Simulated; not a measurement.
# Simulated STM of O2 on 2H-MoS2, top site, part 2 of 4

Aim: Tersoff-Hamann images and vacuum spectra of O2 on 2H-MoS2, top site.

Plane-wave DFT, PBE-D3(BJ), built-in PAW (the session's first sound run).

So far: The starting structure; Relaxation.

### 2. Relaxation (continued)

Site moment by element, in μB:

| element | atoms | mean | spread (r.m.s.) | least | largest |
| --- | --- | --- | --- | --- | --- |
| S | 18 | 0.000 | 0.000 | 0.000 | 0.000 |
| Mo | 9 | 0.000 | 0.000 | 0.000 | 0.000 |
| O | 2 | 0.556 | 0.000 | 0.556 | 0.556 |

The atoms farthest from the mean of their element:

| atom | x, y, z (Å) | site moment (μB) |
| --- | --- | --- |
| Mo14 | 1.59, 2.75, 10.06 | 0.000 |
| S19 | 0.00, 1.84, 11.61 | 0.000 |
| S25 | 6.36, 1.84, 11.62 | 0.000 |
| S27 | 3.18, 7.34, 11.62 | 0.000 |
| Mo16 | 6.36, 0.00, 10.06 | 0.000 |
| Mo12 | -3.18, 5.51, 10.06 | 0.000 |
| O28 | 0.53, 2.14, 15.05 | 0.556 |
| O29 | -0.53, 1.53, 15.08 | 0.556 |

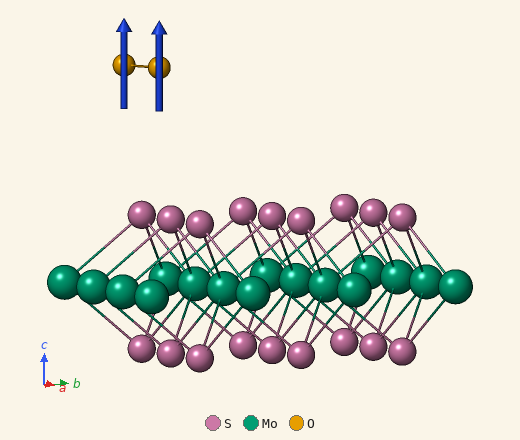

Site moment as arrows, the longest 0.556 μB. Up and down stand for the sign. Arrows give size and sign along the axis of quantisation, drawn up and down the page. Bonds to atoms that aren't drawn are left out. Some periodic images of atoms are drawn too.

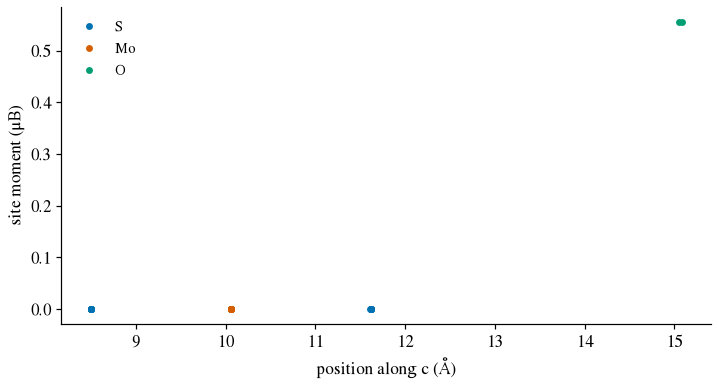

Site moment along the cell.

The relaxation took 6 steps and lowered the energy by 0.89 eV; the largest force on the free atoms ends at 0.0032 eV/Å.

The gap is 1.28 eV.

### 3. Band densities for the images

This step: plane-wave DFT, PBE-D3(BJ), built-in PAW; Tersoff-Hamann images.

In the Tersoff-Hamann model the current follows the density of the states between the Fermi level and the bias, at the tip's place. That density is a faint tail, so the mesh is dense, empty bands are added and converged tightly, and narrow windows give the spectrum.

File input.yaml:

```yaml
crystal:
  lattice:
    - [9.54, 0.0, 0.0]
    - [-4.77, 8.2618823521, 0.0]
    - [0.0, 0.0, 23.3625977373]
  atoms:
    - { symbol: S, position: [0.11111111, 0.2222222217, 0.3638294035] }
    - { symbol: S, position: [0.1111552236, 0.5556734499, 0.3639416526] }
    - { symbol: S, position: [0.1111552236, 0.888815107, 0.3639416526] }
    - { symbol: S, position: [0.4445233171, 0.2221805046, 0.3639406427] }
    - { symbol: S, position: [0.4445233171, 0.5556761458, 0.3639406427] }
    - { symbol: S, position: [0.4444528061, 0.8888930697, 0.3639846551] }
    - { symbol: S, position: [0.7776548335, 0.2221735397, 0.3639421623] }
    - { symbol: S, position: [0.7777728039, 0.5555530686, 0.3639895336] }
    - { symbol: S, position: [0.7776548335, 0.8888146271, 0.3639421623] }
    - { symbol: Mo, position: [-3.61083e-05, -5.87605e-05, 0.4305898237] }
    - { symbol: Mo, position: [-3.61083e-05, 0.3333559855, 0.4305898237] }
    - { symbol: Mo, position: [3.6247e-06, 0.666668479, 0.4306979594] }
    - { symbol: Mo, position: [0.3333301259, 1.72776e-05, 0.4306922426] }
    - { symbol: Mo, position: [0.3333964119, 0.3333648726, 0.430590097] }
    - { symbol: Mo, position: [0.3333301259, 0.6666461816, 0.4306922426] }
    - { symbol: Mo, position: [0.6666916686, 1.2501e-05, 0.4306970641] }
    - { symbol: Mo, position: [0.6666592443, 0.3333190576, 0.4307006792] }
    - { symbol: Mo, position: [0.6666592443, 0.66667352, 0.4307006792] }
    - { symbol: S, position: [0.1111119612, 0.2222226473, 0.4971270754] }
    - { symbol: S, position: [0.1110705059, 0.5554352386, 0.4974010916] }
    - { symbol: S, position: [0.1110705059, 0.8889686006, 0.4974010916] }
    - { symbol: S, position: [0.4443614018, 0.2222649203, 0.4974096781] }
    - { symbol: S, position: [0.4443614018, 0.5554298148, 0.4974096781] }
    - { symbol: S, position: [0.4444457189, 0.8888895261, 0.4974168671] }
    - { symbol: S, position: [0.7778954922, 0.2222596811, 0.4974109455] }
    - { symbol: S, position: [0.7777728038, 0.5555530686, 0.4974256201] }
    - { symbol: S, position: [0.7778954922, 0.8889691444, 0.4974109455] }
    - { symbol: O, position: [0.1844881281, 0.2589107307, 0.644394266], spin: 1.0 }
    - { symbol: O, position: [0.0371029867, 0.18521816, 0.6455522517] }
magnetization:
  spin_polarized: true
kpoints:
  mp_grid: { grid: [6, 6, 1] }
hamiltonian:
  xc: pbe
  dispersion: d3bj
scf:
  occupations: { method: fermi_dirac, width: 0.05 }
  convergence: { dr2_threshold: 1.0e-09 }
  n_extra_bands: 40
efield:
  axis: 3
  dipole_correction: true
  ramp_position: 0.97
  ramp_width: 0.06
output:
  band_densities:
    - { e_range: [-1.2, 0] }
    - { e_range: [-2.0, 0] }
    - { e_range: [-2.8, 0] }
    - { e_range: [0, 1.2] }
    - { e_range: [0, 2.0] }
    - { e_range: [0, 2.8] }
    - { e_range: [-3.0, -2.8] }
    - { e_range: [-2.8, -2.6] }
    - { e_range: [-2.6, -2.4] }
    - { e_range: [-2.4, -2.2] }
    - { e_range: [-2.2, -2.0] }
    - { e_range: [-2.0, -1.8] }
    - { e_range: [-1.8, -1.6] }
    - { e_range: [-1.6, -1.4] }
    - { e_range: [-1.4, -1.2] }
    - { e_range: [-1.2, -1.0] }
    - { e_range: [-1.0, -0.8] }
    - { e_range: [-0.8, -0.6] }
    - { e_range: [-0.6, -0.4] }
    - { e_range: [-0.4, -0.2] }
    - { e_range: [-0.2, 0.0] }
    - { e_range: [0.0, 0.2] }
    - { e_range: [0.2, 0.4] }
    - { e_range: [0.4, 0.6] }
    - { e_range: [0.6, 0.8] }
    - { e_range: [0.8, 1.0] }
    - { e_range: [1.0, 1.2] }
    - { e_range: [1.2, 1.4] }
    - { e_range: [1.4, 1.6] }
    - { e_range: [1.6, 1.8] }
    - { e_range: [1.8, 2.0] }
    - { e_range: [2.0, 2.2] }
    - { e_range: [2.2, 2.4] }
    - { e_range: [2.4, 2.6] }
    - { e_range: [2.6, 2.8] }
    - { e_range: [2.8, 3.0] }
  band_residual_tolerance: 0.0001
  dos: { projected: true, e_range: [-5, 4] }
  write_potential: true
  write_density: true
  volumetric_format: npy
```

The run is started by

```console
dft run input.yaml --threads 4 --pin off --max-ram 12288MiB --backend cpu --events-out ev --progress --plain --runs-dir out
```

Numbers of over 12 decimals in the logs are rounded to 6 here.

What it wrote:

```text
[...]
Crystal: 29 atoms, lattice volume = 1841.402 Å³
Basis set: ecut = 420 eV, 35983 PW (Γ)
Bands: 163, of which v1, the nominal top of the filled ones, is band 123 counted from 1 (122 counted from 0)
Symmetry: 2 space group operations
k-points: 13 of 36 (time reversal used)
[...]
Starting moments: Σ|m| = 1 μB on 1 of 29 sites
[...]
SCF iter   1: F=—  HF=-62016.643707 eV  |F-HF|=—  |Δ(HF+E_count)|=         —  Δρ=2.59e-2 (↑2.59e-2 ↓2.42e-2)  dr2=6.13e1  dr2_m=1.15e0  M=2.000 μB ∫|m|=2.027 μB  β_m=0.30  ethr=3.10e-3  p=0.000 e·Å  D=1.04e-7 V/Å  ΔV_dip=-0.00 eV  dr2_dipole=2.91e-9  V_vac-E_F(+/−)=5.66/5.66 eV  ⟨swp⟩=6.5  Hψ=19744  notcnv=0  defer=37
[...]
SCF iter  19: F=-62003.856778 eV  HF=-62003.856778 eV  |F-HF|=7.28e-11  |Δ(HF+E_count)|=  1.89e-10  Δρ=1.12e-7 (↑6.69e-8 ↓1.12e-7)  dr2=2.97e-10  dr2_m=3.36e-11  M=2.000 μB ∫|m|=2.050 μB  ethr=1.00e-12  p=0.006 e·Å  D=5.83e-4 V/Å  ΔV_dip=-0.01 eV  dr2_dipole=4.11e-15  V_vac-E_F(+/−)=5.31/5.32 eV  ⟨swp⟩=23.9  Hψ=20398  notcnv=0
SCF 1 converged in 19 iterations: F = -62003.856778 eV  dr2 = 2.97e-10
[...]
this state was not tested for a lower state beside it, because the mixer in use, unlike msr1, does not test its closes by its own steps (another_mixer; see scf.mixing.algorithm and scf.lower_state_search)
NSCF: frozen V_eff on 13 k-points
efield: sawtooth ramp at fractional position 0.9700 (kept from the solve that this one continues, or follows in the run), width 0.0600; the density the first Hamiltonian is built on has a dipole p = 0.006 e·Å; the dipole correction subtracts the counter field D = 5.83e-4 V/Å, which shifts the + side's vacuum level by -0.01 eV against the − side's; the planar-averaged density in the ramp window peaks in size at 2.4e-6 e/Å³
SCF converged after 19 iterations
Magnetization: 2.0000 μB (124.0000 up, 122.0000 down)
Absolute magnetization: 2.0516 μB (∫|ρ↑−ρ↓|, with the PAW one-centre terms)
[...]
Per-site moments (μB) at R_I (Å): [(-4.723046129446061e-5, 0.993880), (2.2873974323354974e-5, 0.993275), (2.2873974323363366e-5, 0.993275), (2.6354660120709196e-5, 0.993267), (2.6354660120722267e-5, 0.993267), (1.8456684639136474e-6, 0.993462), (1.79923512727881e-5, 0.993250), (2.019233463566665e-5, 0.993425), (1.7992351272745104e-5, 0.993250), (9.592284504337235e-5, 0.992490), (9.59228450433431e-5, 0.992490), (-1.60 [...]
Free energy (F): -62003.856778 eV
[...]
Internal energy: -62003.856775 eV  (E = F + TS)
E sigma→0 (E₀):  -62003.856777 eV
Entropy (-TS):   -0.000004 eV (-0.000 meV/atom)
Fermi energy:    -0.977817 eV
Dipole field:    D = 0.000583 V/Å  (p = 0.005932 e·Å, saw-weighted, corrected)
Work function:   Φ+ = 5.3089 eV   Φ− = 5.3225 eV
[...]
--- Band table (eV; the first three rows and the last of 26) ---
  k-point 0 ↑: bands = [... 119 lower, -2.5560, -2.5440, -1.6182, -1.6179, -1.5904, 0.0645, 0.0646, 0.6222, ... 36 higher]
  k-point 1 ↑: bands = [... 119 lower, -2.4418, -2.4400, -1.7158, -1.7155, -1.6117, 0.1884, 0.1885, 0.5268, ... 36 higher]
  k-point 2 ↑: bands = [... 119 lower, -2.2594, -2.1640, -1.9140, -1.9136, -1.6946, 0.4004, 0.4014, 0.4381, ... 36 higher]
  k-point 12 ↓: bands = [... 119 lower, -2.0990, -1.8806, -1.8779, -0.3057, -0.2894, 0.3504, 0.3539, 0.6200, ... 36 higher]
--- Band densities, each state counted as filled ---
  window                                       electrons  max residual (eV)  cut levels
  e_range: [-1.2, 0]                 4.583333 + 4.583333             1.1e-6           0
  e_range: [-2, 0]                 15.416667 + 13.416667             1.5e-6           0
  e_range: [-2.8, 0]               26.638889 + 24.638889             1.5e-6           0
  e_range: [0, 1.2]                  0.388889 + 2.388889             1.1e-5           0
  e_range: [0, 2]                  14.805556 + 16.805556             4.9e-5           0
  e_range: [0, 2.8]                25.055556 + 27.055556             3.2e-5           0
  e_range: [-3, -2.8]                2.166667 + 2.166667             1.1e-6           0
  e_range: [-2.8, -2.6]              1.888889 + 1.888889             1.0e-6           0
  e_range: [-2.6, -2.4]              4.250000 + 4.250000             1.1e-6           0
  e_range: [-2.4, -2.2]              3.361111 + 3.361111             1.2e-6           0
  e_range: [-2.2, -2]                1.722222 + 1.722222             9.8e-7           0
  e_range: [-2, -1.8]                1.833333 + 1.833333             1.1e-6           0
  e_range: [-1.8, -1.6]              2.694444 + 2.083333             1.5e-6           0
  e_range: [-1.6, -1.4]              4.222222 + 2.833333             1.5e-6           0
  e_range: [-1.4, -1.2]              2.083333 + 2.083333             1.1e-6           0
  e_range: [-1.2, -1]                2.166667 + 2.166667             9.7e-7           0
  e_range: [-1, -0.8]                1.500000 + 1.500000             9.9e-7           0
  e_range: [-0.8, -0.6]              0.916667 + 0.916667             1.1e-6           0
  e_range: [-0.6, -0.4]              0.000000 + 0.000000                  -           0
  e_range: [-0.4, -0.2]              0.000000 + 0.000000                  -           0
  e_range: [-0.2, 0]                 0.000000 + 0.000000                  -           0
  e_range: [0, 0.2]                  0.000000 + 0.000000                  -           0
  e_range: [0.2, 0.4]                0.000000 + 0.000000                  -           0
  e_range: [0.4, 0.6]                0.000000 + 0.000000                  -           0
  e_range: [0.6, 0.8]                0.000000 + 2.000000             1.1e-5           0
  e_range: [0.8, 1]                  0.000000 + 0.000000                  -           0
  e_range: [1, 1.2]                  0.388889 + 0.388889             4.0e-6           0
  e_range: [1.2, 1.4]                1.166667 + 1.166667             4.7e-5           0
  e_range: [1.4, 1.6]                4.861111 + 4.777778             4.9e-5           0
  e_range: [1.6, 1.8]                3.055556 + 3.138889             3.9e-5           0
  e_range: [1.8, 2]                  5.333333 + 5.333333             3.5e-5           0
  e_range: [2, 2.2]                  2.805556 + 2.805556             3.2e-5           0
  e_range: [2.2, 2.4]                3.000000 + 3.000000             3.4e-5           0
  e_range: [2.4, 2.6]                2.777778 + 2.777778             3.1e-5           0
  e_range: [2.6, 2.8]                1.666667 + 1.666667             2.1e-6           0
  e_range: [2.8, 3]                  1.888889 + 1.888889             1.7e-6           0
```

Wall time 19 min (4 threads of Arm Neoverse V2, shared host); peak memory 11 GiB.

Numbers from this step:

```
dipole along the normal  : 0.005932 e·Å
decay constant at -1.2 V : 1.321 Å⁻¹
decay constant at -2 V   : 1.598 Å⁻¹
decay constant at -2.8 V : 1.597 Å⁻¹
decay constant at +1.2 V : 1.376 Å⁻¹
decay constant at +2 V   : 1.322 Å⁻¹
decay constant at +2.8 V : 1.296 Å⁻¹
```

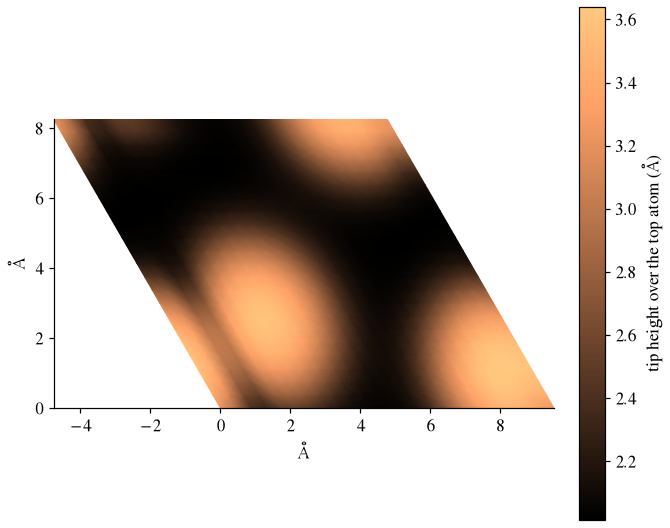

Tip height over the top atom over a1 and a2. Constant current at the density 2.497e-06 e/Å^3, sample bias +2.8 V, tip polarisation 0.4 along the up spin. The cell is repeated, with its origin at the lower left corner.

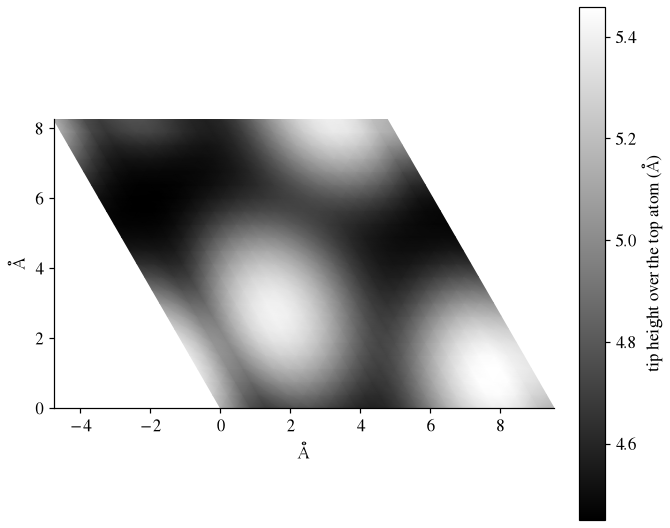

Tip height over the top atom over a1 and a2. Constant current at the density 1.598e-08 e/Å^3, sample bias +2.8 V, tip polarisation 0.4 along the up spin. The cell is repeated, with its origin at the lower left corner.

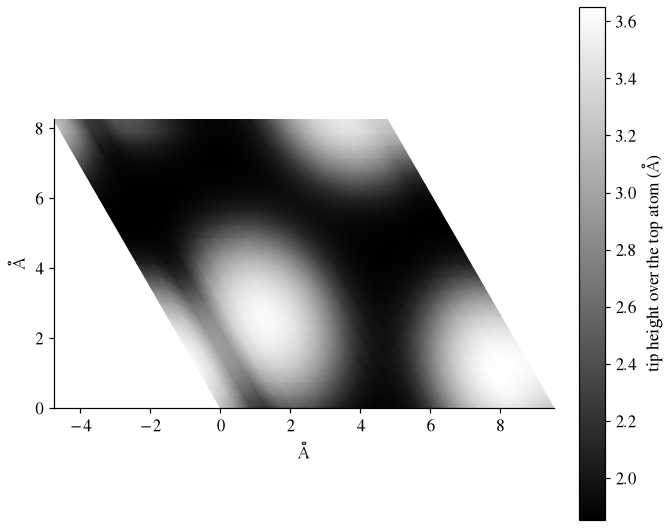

Tip height over the top atom over a1 and a2. Constant current at the density 2.302e-06 e/Å^3, sample bias +2 V, tip polarisation 0.4 along the up spin. The cell is repeated, with its origin at the lower left corner.

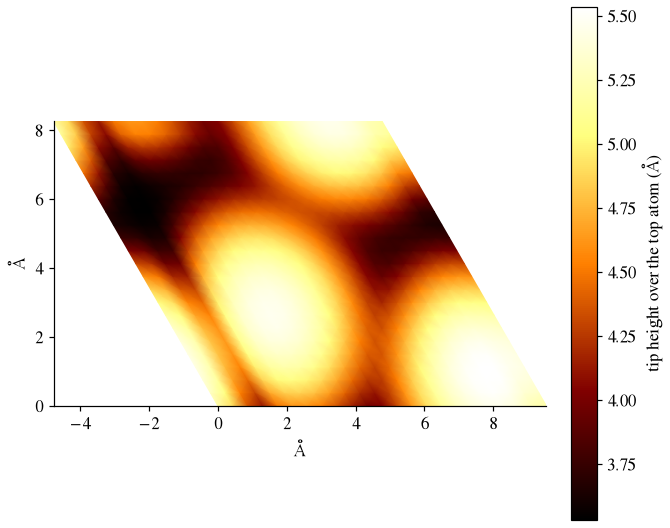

Tip height over the top atom over a1 and a2. Constant current at the density 2.907e-09 e/Å^3, sample bias -2 V, tip polarisation 0.4 along the up spin. The cell is repeated, with its origin at the lower left corner.

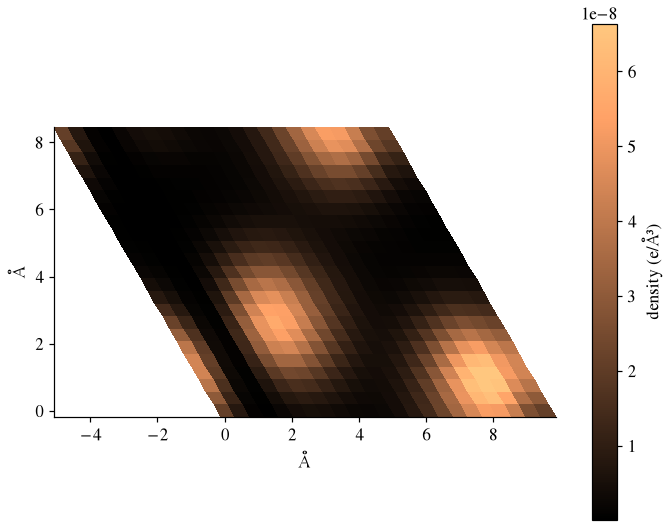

Density over a1 and a2. Constant height 5 Å over the top atom, sample bias +1.2 V. The cell is repeated, with its origin at the lower left corner.

Table of local density of states 4 A over the top atom by energy, zero at the Fermi level of the run, which the smearing sets inside the gap; values in e/(Å³ eV):

| energy (eV) | mean over the cell | over O (atom 28) |
| --- | --- | --- |
| -2.90 | 2.0e-10 | 1.4e-9 |
| -2.50 | 7.7e-10 | 6.7e-9 |
| -2.30 | 1.0e-9 | 8.0e-9 |
| -1.90 | 1.4e-9 | 7.0e-9 |
| -1.50 | 1.5e-7 | 3.4e-7 |
| -1.10 | 1.2e-9 | 6.1e-9 |
| -0.90 | 1.6e-9 | 6.9e-9 |
| -0.50 | 0 | 0 |
| -0.10 | 0 | 0 |
| 0.10 | 0 | 0 |
| 0.50 | 0 | 0 |
| 0.90 | 0 | 0 |
| 1.10 | 1.0e-10 | 3.1e-10 |
| 1.50 | 6.3e-8 | 1.6e-7 |
| 1.90 | 9.4e-8 | 1.9e-7 |
| 2.30 | 4.1e-8 | 9.4e-8 |
| 2.50 | 3.0e-8 | 8.5e-8 |
| 2.90 | 3.2e-8 | 7.8e-8 |

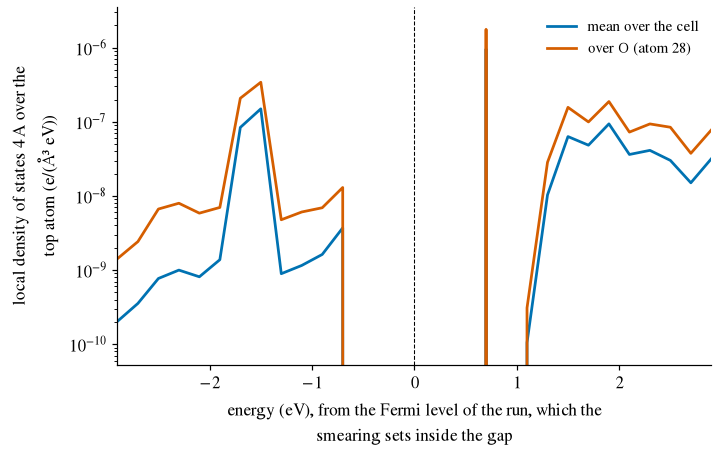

Local density of states 4 A over the top atom against energy.

Table of spin polarisation of the vacuum states at 4 A by energy, zero at the Fermi level of the run, which the smearing sets inside the gap:

```
energy (eV)  mean over the cell  over O (atom 28)
      -2.90              -0.287            -0.392
      -2.30              -0.218            -0.367
      -1.70               0.966             0.917
      -0.90              0.0258            -0.104
      -0.30                   -                 -
      -0.10                   -                 -
       0.30                   -                 -
       0.90                   -                 -
       1.70             -0.0829            -0.106
       2.30             -0.0540           -0.0920
       2.90             -0.0149           -0.0785
```

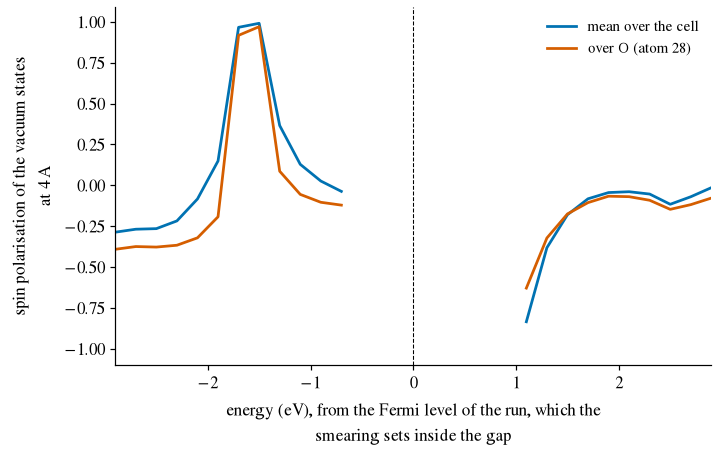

Spin polarisation of the vacuum states at 4 A, plotted against energy.

States from -1.2 to 0 eV. The planar mean of the window's density by height over the top atom:

| height over the top atom (Å) | planar mean of the window's density (e/Å³) |
| --- | --- |
| 1.50 | 1.1e-6 |
| 1.75 | 5.7e-7 |
| 2.00 | 2.8e-7 |
| 2.25 | 1.4e-7 |
| 2.50 | 7.2e-8 |
| 2.75 | 3.7e-8 |
| 3.00 | 1.9e-8 |
| 3.25 | 9.6e-9 |
| 3.50 | 4.9e-9 |
| 3.75 | 2.5e-9 |
| 4.00 | 1.3e-9 |
| 4.25 | 6.7e-10 |
| 4.50 | 3.5e-10 |
| 4.75 | 1.8e-10 |
| 5.00 | 9.5e-11 |
| 5.25 | 5.1e-11 |
| 5.50 | 2.7e-11 |
| 5.75 | 1.5e-11 |
| 6.00 | 8.7e-12 |
| 6.25 | 5.4e-12 |
| 6.50 | 3.9e-12 |
| 6.75 | 3.3e-12 |

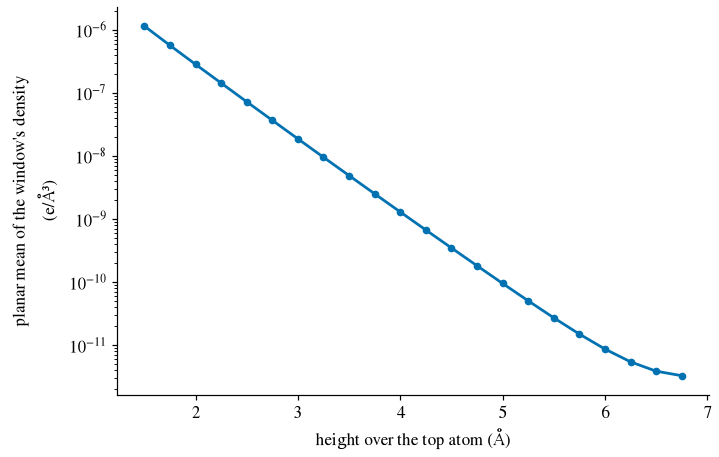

Planar mean of the window's density, plotted against height over the top atom.

[end of part 2 of 4]

[Logs are printed without paths, hosts, clocks, repeated set-up lines and the standing remarks that a program may print on its own settings, such as how far it seeks lower states.]

[Hosts, paths, dates, database ids (printed as entryN), source tags and the programs' standing remarks are cut or masked in the printed files.]
